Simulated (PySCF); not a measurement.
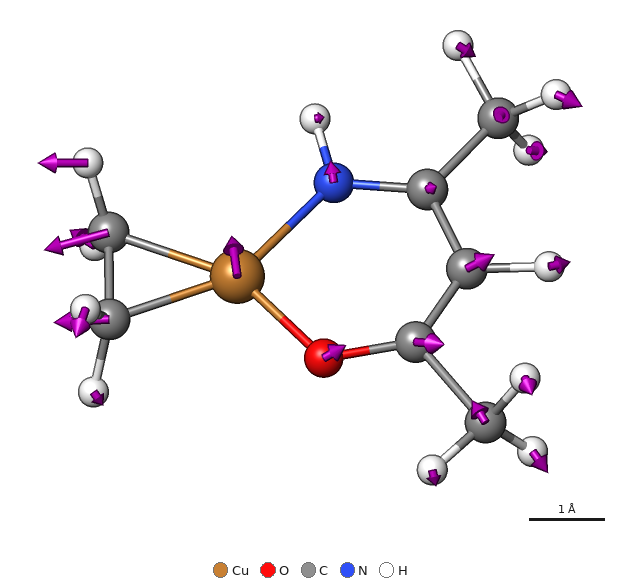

This is a relaxation of C₇H₁₂CuNO. The starting structure is drawn; purple arrows show the displacements, 5 times their true length. The two geometries are superimposed by the best rigid fit.

A ball-and-stick model, seen at a tilt.

The start comes from GFN2-xTB. Its atoms were then displaced at random by about 0.03 Å.

Computed with PBE0-D3(BJ)/def2-SVP geometry optimisation, gas phase (PySCF 2.14.0, density-fitted response routines). 

**What happened in the run?**

The atom that moves furthest after the best rigid fit is a C atom (0.18 Å). By element the largest moves are C 0.18 Å, H 0.14 Å, Cu 0.14 Å, O 0.07 Å, N 0.06 Å. Some distances before and after: C–Cu 1.827 → 2.005 Å, C–C 1.671 → 1.512 Å, Cu–O 1.796 → 1.938 Å, C–Cu 3.090 → 3.185 Å. Bond angles that change, for instance: H–C–H 118.1° → 109.3°, N–Cu–C 106.0° → 114.2°, Cu–C–H 115.0° → 106.9°. After 8 geometry steps the energy has fallen by 32.9 kcal/mol. Cost: 3 min on 2 threads of Intel(R) Xeon(R) Platinum 8559C, with other jobs on the host.
